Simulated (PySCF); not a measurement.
# C4H6Se: a tour of settings, part 2 of 2

PySCF 2.14.0. Atoms count from 0. The steps go on from the part before.

**4. Nuclear shieldings: X3LYP/pcSseg-1 in acetone**

Job settings and geometry (Å):

```
{"job": {"kind": "nmr", "xc": "X3LYP", "basis": "pcSseg-1", "solvent": "acetone", "pop": true, "scf": {"aux": "def2-universal-jkfit"}}, "charge": 0, "multiplicity": 1}
C      0.899838    -0.697519     0.228805
C      1.547605     0.420002    -0.062700
Se     0.448504     1.853032    -0.635092
C     -1.090092     0.721954    -0.106367
C     -0.585845    -0.714964     0.024651
H      1.394295    -1.597327     0.558866
H      2.610442     0.578277    -0.005995
H     -1.879782     0.830947    -0.848276
H     -1.446328     1.110562     0.849730
H     -1.088331    -1.216856     0.854400
H     -0.804882    -1.285438    -0.883986
```

Method: GIAO X3LYP/pcSseg-1 NMR shielding, non-relativistic, IEF-PCM acetone.

What it wrote:

```text
final grid: 90144 points
cycle   1  E = -2557.1117058347  dE = -4.152e-01  |g| = 7.527e-01  |ddm| = 3.212e+00
cycle   2  E = -2557.0975206045  dE =  1.419e-02  |g| = 5.925e-01  |ddm| = 6.537e-01
cycle   3  E = -2557.1416552017  dE = -4.413e-02  |g| = 1.799e-01  |ddm| = 5.567e-01
cycle   4  E = -2557.1494169821  dE = -7.762e-03  |g| = 3.776e-02  |ddm| = 2.037e-01
cycle   5  E = -2557.1497357095  dE = -3.187e-04  |g| = 1.378e-02  |ddm| = 3.626e-02
cycle   6  E = -2557.1497839462  dE = -4.824e-05  |g| = 2.174e-03  |ddm| = 1.226e-02
cycle   7  E = -2557.1497848720  dE = -9.259e-07  |g| = 9.053e-04  |ddm| = 2.141e-03
cycle   8  E = -2557.1497850767  dE = -2.047e-07  |g| = 1.937e-04  |ddm| = 9.229e-04
cycle   9  E = -2557.1497850855  dE = -8.757e-09  |g| = 4.187e-05  |ddm| = 1.832e-04
cycle  10  E = -2557.1497850859  dE = -4.375e-10  |g| = 1.781e-05  |ddm| = 6.045e-05
converged SCF energy = -2557.1497850859

GIAO shielding tensors (ppm)
atom      isotropic    diamagn.    paramagn.     s11        s22        s33       span
  0 C       48.063     253.229    -205.167    -49.025     67.527    125.685    174.711
  1 C       45.528     253.394    -207.866    -51.146     64.815    122.915    174.062
  2 Se    1398.577    2997.995   -1599.418    981.583   1084.627   2129.522   1147.939
  3 C      145.607     245.233     -99.626     96.622    166.071    174.129     77.507
  4 C      140.497     245.391    -104.894    108.042    150.494    162.955     54.913
  5 H       25.942      30.425      -4.483     23.672     24.484     29.670      5.999
  6 H       25.478      30.300      -4.822     23.087     25.111     28.235      5.148
  7 H       28.448      28.539      -0.091     23.170     26.612     35.562     12.393
  8 H       28.259      28.934      -0.674     21.235     27.185     36.357     15.122
  9 H       28.631      29.007      -0.377     23.898     26.691     35.304     11.406
 10 H       28.720      28.882      -0.161     23.778     26.962     35.420     11.642
```

It took 38 s on 1 thread, shared host.

Key values: δ C1 137.5, C0 135.0, C4 42.5, C3 37.4, H6 6.31, H5 5.85 ppm.

**5. Indirect couplings: BLYP/Sadlej pVTZ**

Settings changed since step 4:

```diff
@@ -1,2 +1,2 @@
-{"job": {"kind": "nmr", "xc": "X3LYP", "basis": "pcSseg-1", "solvent": "acetone", "pop": true, "scf": {"aux": "def2-universal-jkfit"}}, "charge": 0, "multiplicity": 1}
+{"job": {"kind": "j", "xc": "BLYP", "basis": "Sadlej pVTZ", "scf": {"guess": "atom"}}, "charge": 0, "multiplicity": 1}
 C      0.899838    -0.697519     0.228805
```

With the program's defaults for keys left out, this is: BLYP/Sadlej pVTZ indirect spin-spin coupling, non-relativistic, gas phase.

What it wrote:

```text
final grid: 90144 points
cycle   1  E = -2556.3831446068  dE =  1.974e+00  |g| = 1.987e+00  |ddm| = 5.449e+01
cycle   2  E = -2543.0936821360  dE =  1.329e+01  |g| = 5.628e+00  |ddm| = 1.824e+02
cycle   3  E = -2557.4183533519  dE = -1.432e+01  |g| = 5.396e-01  |ddm| = 1.831e+02
cycle   4  E = -2557.4207056085  dE = -2.352e-03  |g| = 5.655e-01  |ddm| = 8.844e+00
cycle   5  E = -2557.4925521409  dE = -7.185e-02  |g| = 1.390e-01  |ddm| = 2.633e+00
cycle   6  E = -2557.4963002163  dE = -3.748e-03  |g| = 5.479e-02  |ddm| = 9.274e-01
cycle   7  E = -2557.4968837303  dE = -5.835e-04  |g| = 2.442e-02  |ddm| = 2.393e-01
cycle   8  E = -2557.4970092415  dE = -1.255e-04  |g| = 1.120e-02  |ddm| = 1.096e-01
cycle   9  E = -2557.4970392184  dE = -2.998e-05  |g| = 3.184e-03  |ddm| = 4.133e-02
cycle  10  E = -2557.4970412932  dE = -2.075e-06  |g| = 5.586e-04  |ddm| = 1.467e-02
cycle  11  E = -2557.4970413791  dE = -8.590e-08  |g| = 1.525e-04  |ddm| = 3.488e-03
cycle  12  E = -2557.4970413833  dE = -4.220e-09  |g| = 2.832e-05  |ddm| = 7.464e-04
cycle  13  E = -2557.4970413835  dE = -1.464e-10  |g| = 1.715e-05  |ddm| = 2.399e-04
converged SCF energy = -2557.4970413835

Indirect spin-spin couplings (Hz)
  i      j    bonds     total        FC       PSO       DSO        SD
  0 C    1 C    1     73.644    81.852    -8.504     0.296         -
  0 C    3 C    2      0.784     1.132    -0.417     0.069         -
  0 C    4 C    1     38.447    39.496    -1.317     0.268         -
  0 C    5 H    1    154.880   153.849     0.018     1.013         -
  0 C    6 H    2      5.765     7.230    -1.105    -0.360         -
  0 C    7 H    3      6.225     6.484     0.091    -0.350         -
  0 C    8 H    3      0.134     0.250    -0.029    -0.086         -
  0 C    9 H    2     -4.180    -4.018    -0.142    -0.019         -
  0 C   10 H    2     -5.699    -5.719    -0.023     0.043         -
  1 C    3 C    2      3.356     3.300     0.021     0.035         -
  1 C    4 C    2      4.195     4.357    -0.201     0.040         -
  1 C    5 H    2      9.392    10.937    -1.268    -0.276         -
  1 C    6 H    1    170.215   169.828    -0.904     1.291         -
  1 C    7 H    3      3.276     3.497     0.273    -0.494         -
  1 C    8 H    3     -0.387    -0.296     0.101    -0.193         -
  1 C    9 H    3      7.614     7.838     0.103    -0.327         -
  1 C   10 H    3      3.759     3.993    -0.080    -0.155         -
  3 C    4 C    1     29.521    29.982    -0.751     0.290         -
  3 C    5 H    3      7.748     7.936     0.179    -0.367         -
  3 C    6 H    3      3.791     3.897     0.451    -0.557         -
  3 C    7 H    1    134.363   133.350    -0.198     1.211         -
  3 C    8 H    1    130.750   129.636    -0.125     1.238         -
  3 C    9 H    2     -0.234    -0.204    -0.080     0.049         -
  3 C   10 H    2     -2.116    -1.963    -0.226     0.073         -
  4 C    5 H    2      8.588     8.808    -0.029    -0.191         -
  4 C    6 H    3      9.762     9.968     0.253    -0.459         -
  4 C    7 H    2     -1.399    -1.324    -0.067    -0.008         -
  4 C    8 H    2     -1.601    -1.503    -0.124     0.027         -
  4 C    9 H    1    123.978   122.475     0.517     0.986         -
  4 C   10 H    1    117.948   116.408     0.516     1.024         -
  5 H    6 H    3      4.426     4.824     0.138    -0.537         -
  5 H    7 H    4     -0.540     0.020     1.258    -1.818         -
  5 H    8 H    4     -0.691    -0.254     0.911    -1.348         -
  5 H    9 H    3      3.412     3.435     0.238    -0.261         -
  5 H   10 H    3      2.107     2.306     0.584    -0.783         -
  6 H    7 H    4     -0.506     0.136     1.833    -2.474         -
  6 H    8 H    4     -0.576    -0.040     1.343    -1.879         -
  6 H    9 H    4     -1.949    -1.385     1.198    -1.762         -
  6 H   10 H    4     -3.443    -2.901     1.077    -1.619         -
  7 H    8 H    2     -8.922    -8.595     1.095    -1.423         -
  7 H    9 H    3      0.382     0.787     0.736    -1.141         -
  7 H   10 H    3      8.757     8.541    -0.517     0.733         -
  8 H    9 H    3      8.871     8.645    -0.503     0.729         -
  8 H   10 H    3     10.444    11.206     1.388    -2.149         -
  9 H   10 H    2    -13.481   -13.139     1.522    -1.865         -
```

It took 2.2 min on 1 thread, shared host.

The basis is not made for couplings: without tight functions at the nuclei these values are rough.

Couplings of 1 Hz or more, nine at most for each number of bonds, with means over like pairs (isotopes 13C, 1H):

```csv
pair,bonds,J (Hz),Fermi contact (Hz),dihedral (°)
C1–H6,1,170.2,169.8,–
C0–H5,1,154.9,153.8,–
C3–H7,1,132.6,131.5,–
C4–H9,1,121.0,119.4,–
C0–C1,1,73.6,81.9,–
C0–C4,1,38.4,39.5,–
C3–C4,1,29.5,30.0,–
H9–H10,2,-13.5,-13.1,–
C1–H5,2,9.4,10.9,–
H7–H8,2,-8.9,-8.6,–
C4–H5,2,8.6,8.8,–
C0–H6,2,5.8,7.2,–
C0–H9,2,-4.9,-4.9,–
C1–C4,2,4.2,4.4,–
C1–C3,2,3.4,3.3,–
C4–H7,2,-1.5,-1.4,–
C4–H6,3,9.8,10.0,-178
H7–H10,3,8.8,8.6,22
C3–H5,3,7.7,7.9,166
C1–H9,3,5.7,5.9,–
H7–H9,3,5.4,6.0,–
H5–H6,3,4.4,4.8,0
C3–H6,3,3.8,3.9,-171
C0–H7,3,3.2,3.4,–
H5–H9,3,2.8,2.9,–
H6–H9,4,-2.7,-2.1,–
```

Where two rows join the same classes of atoms, they are the two kinds of pair (J and J′ of an AA′XX′ pattern), each a mean over its own pairs alone.

The spin-dipole term was not solved, so all couplings lack that part.

The response was solved for the nuclei of C, H alone, so couplings that need other nuclei can be missing.

Joined with the shifts from before (HCTH407/pcSseg-1, unscaled), the couplings predict the line list below for 400 MHz.

¹H NMR δ 6.26 (dt, J = 4.4, 2.7 Hz, 1H), 5.54 (dt, J = 4.4, 2.8 Hz, 1H), 3.31 (m, 2H), 3.09 (m, 2H).

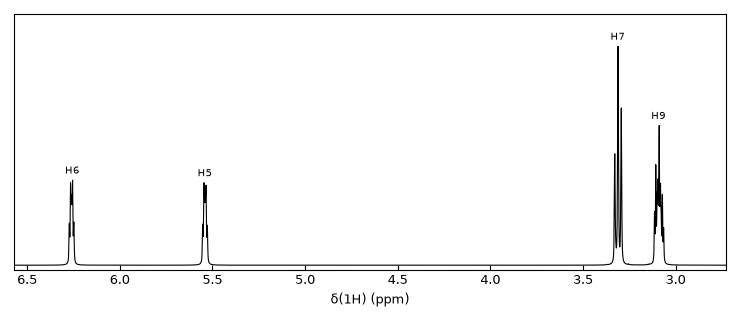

Simulated proton spectrum at 400 MHz, by exact diagonalisation of each spin system; lines 1.2 Hz wide, exchangeable protons uncoupled.

**6. Comparing the runs: NMR shifts**

Shifts (ppm) of some atoms, chosen among heavy atoms and hydrogens apart, means over like atoms, with basis size and wall time:

```csv
run,C1,C0,C4,C3,H6,H5,H7,functions,time
HCTH407/pcSseg-1,132.1,121.8,42.1,37.5,6.26,5.54,3.31,139,45 s
X3LYP/pcSseg-1 in acetone,137.5,135.0,42.5,37.4,6.31,5.85,3.44,139,38 s
```

**7. Results**

What follows sums up all 2 parts.

| quantity | value |
| --- | --- |
| ¹³C shifts against TMS (HCTH407/pcSseg-1) | 132.1, 121.8, 42.1, 37.5 ppm |
| ¹H shifts against TMS (HCTH407/pcSseg-1, means over atoms taken as alike) | 6.26, 5.54, 3.31, 3.09 ppm |
| ⁷⁷Se shifts against Me2Se (HCTH407/pcSseg-1) | 314 ppm |
| lowest singlet (PBE0/pcSseg-0) | 4.57 eV (271 nm), f = 0.002 |
| brightest single state of those computed | state 12, 9.06 eV, f = 0.104 |
| lowest triplet | 3.78 eV |
| surface potential, least and greatest | -1.04 V and 1.02 V |
| largest coupling of the table (BLYP/Sadlej pVTZ) | ¹J(C,H) C1–H6, 170.2 Hz |
| range of the shift of C0 | 121.8 to 135.0 ppm |

What this shows: Single values in the summary come from the first run of each kind that ended normally (HCTH407/pcSseg-1; PBE0/pcSseg-0; BLYP/Sadlej pVTZ), which need not be the best level. At HCTH407/pcSseg-1: Shielding is most anisotropic at Se2 (span 1125 ppm, paramagnetic term -1711 ppm). The first singlet state (HOMO→LUMO 0.72, HOMO→LUMO+1 0.27) lies at 4.57 eV and is weak; of the 12 states computed, the strongest absorption comes from state 12 at 9.06 eV (the last computed, so partners may be missing). The lowest triplet lies 0.79 eV below the lowest singlet (triplets in Tamm-Dancoff, singlets in full TDDFT). States above −ε(HOMO) lie where TDDFT describes them poorly and they hang on the basis; the brightest is among them. The basis of PBE0/pcSseg-0 has no diffuse functions, so Rydberg states are missing and the high states are unreliable. Of the pairs tabulated at BLYP/Sadlej pVTZ, C1–H6 couples most strongly (170.2 Hz; Fermi contact 169.8 Hz). Couplings across rotatable bonds belong to this one conformer; where others are populated, the observed values are averages. Among the atoms with a shift in every run: In ppm, C0 moves most: its shift spreads over 13.1 ppm, from 121.8 (HCTH407/pcSseg-1) to 135.0 (X3LYP/pcSseg-1 in acetone). Spin-orbit coupling is left out, which matters for shieldings and couplings at and beside the heavy atoms. Couplings from bases without tight functions are rough.
